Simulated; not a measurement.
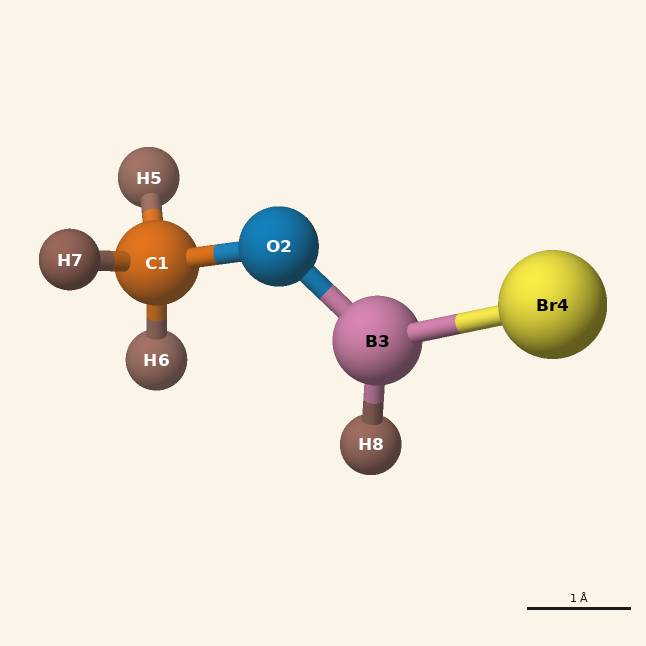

The picture comes from a calculation with the program.

Geometry: moved along internal coordinates away from the minimum.

What is the geometry at O2?

Answer. O2 has 2 neighbours (C1 at 1.42, B3 at 1.33 Å); the arrangement is bent.

What is the geometry at B3?

Answer. B3 has 3 neighbours (O2 at 1.33, Br4 at 2.09, H8 at 1.19 Å); the arrangement is trigonal planar.

Describe the coordination of atom 1.

Answer. C1 has 4 neighbours (O2 at 1.42, H5 at 1.09, H6 at 1.09, H7 at 1.09 Å); the arrangement is tetrahedral.

What is the dihedral angle C1–O2–B3–Br4?

Answer. 180° in size, that is anti.

Time and hardware: the PBE-D4/def2-TZVPP run behind this (8 atoms in its input) took 1.9 s of wall time on 4 threads (processor not recorded). The program was a development build.
